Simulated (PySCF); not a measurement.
**C7H14OSi: density, localisation and related maps**

Input

```
{"job": {"kind": "nmr", "xc": "PBE0", "basis": "pcSseg-1"}, "charge": 0, "multiplicity": 1}
C     -1.980389    -0.348313     1.710097
C     -1.476242    -0.124900     0.499909
C     -1.372613    -1.222509    -0.515823
C     -1.035406     1.222800     0.097314
Si    -0.978429     1.837249    -1.702075
C      0.397588     1.473008    -0.467994
O      1.237565     0.386504    -0.703815
C      1.830011    -0.129251     0.476459
C      2.647019    -1.358032     0.114964
H     -2.077659     0.434829     2.443488
H     -2.314200    -1.326298     2.013317
H     -1.511030    -2.195241    -0.049583
H     -0.405443    -1.195694    -1.011495
H     -2.144230    -1.091867    -1.275283
H     -1.294660     1.968821     0.845104
H     -1.322485     3.230206    -1.930191
H     -1.179033     0.897320    -2.784564
H      0.916194     2.286295     0.046692
H      2.474531     0.642812     0.926649
H      1.047948    -0.387372     1.204111
H      3.148620    -1.743039     0.998341
H      1.998673    -2.130638    -0.289600
H      3.388919    -1.099704    -0.635943
```

Run with:

```sh
OMP_NUM_THREADS=1 python probes_run.py task.json out
```

Geometry: GFN2-xTB.

Method: PySCF 2.14.0, PBE0/pcSseg-1, SCF density, gas phase, non-relativistic.

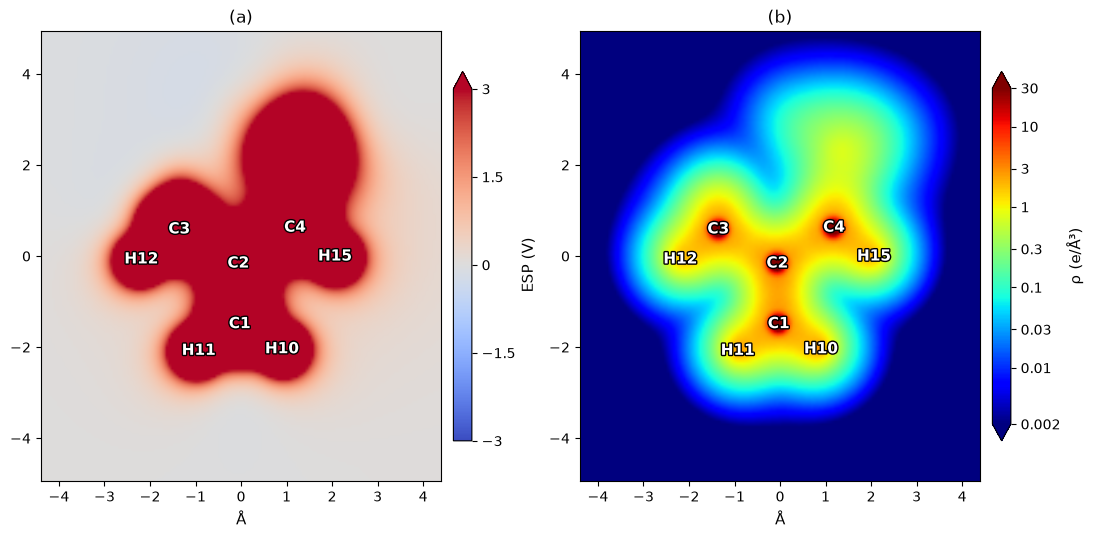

Figure 1. (a) electrostatic potential; (b) total electron density on the plane of atoms C1, C2 and C4.

Q: Interpret the plot.

A:
- Atoms in the plane: C and H.
- C–C (1.33 Å): the density is about 2.3 e/Å³ at the midpoint.
- C–H (1.08 Å): ρ at the midpoint is about 2 e/Å³.
- C–C (1.47 Å): ρ at the midpoint is about 1.8 e/Å³.
- C–C (1.50 Å): ρ at the midpoint is about 1.7 e/Å³.
- The potential has no marked negative region in this plane.

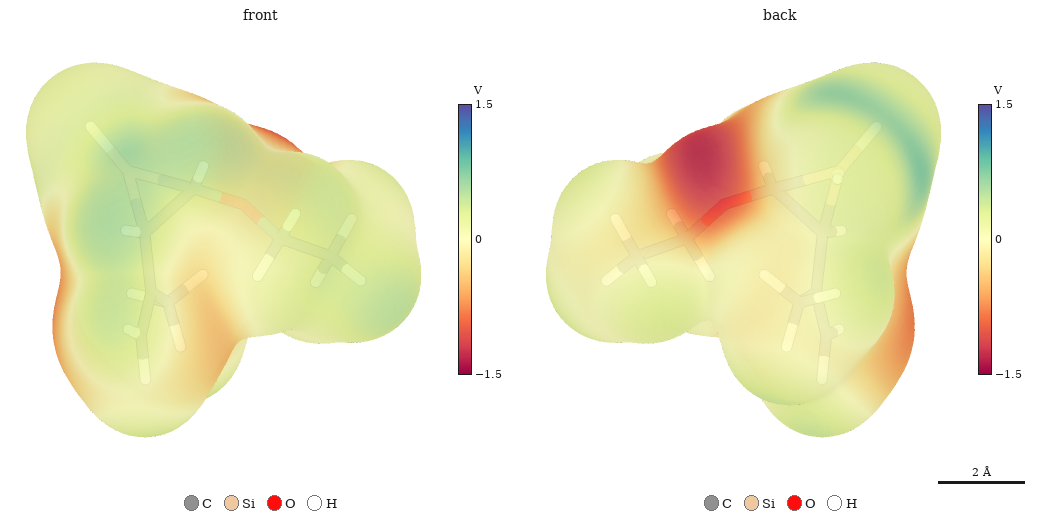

Figure 2. The molecular electrostatic potential painted on the density surface at 0.001 e/bohr³, seen from the front and from behind; red is negative and blue positive.

Q: Describe the electrostatic potential map.

A: The most negative region (about −1.3 V, or −30 kcal/mol for a unit charge) lies over O7, the most positive (about +0.7 V, or +16 kcal/mol for a unit charge) over Si5. O7 is a likely acceptor of a hydrogen bond.

Q: How polar is the molecule by this calculation?

A: Its dipole moment is 0.53 D.

Cost: the PBE0/pcSseg-1 NMR shielding run behind this (23 atoms in its input) took 2.6 min of wall time on one thread of Intel Xeon at 2.5 GHz, with a peak memory of 1 GiB. The host was shared, so the time is rough.
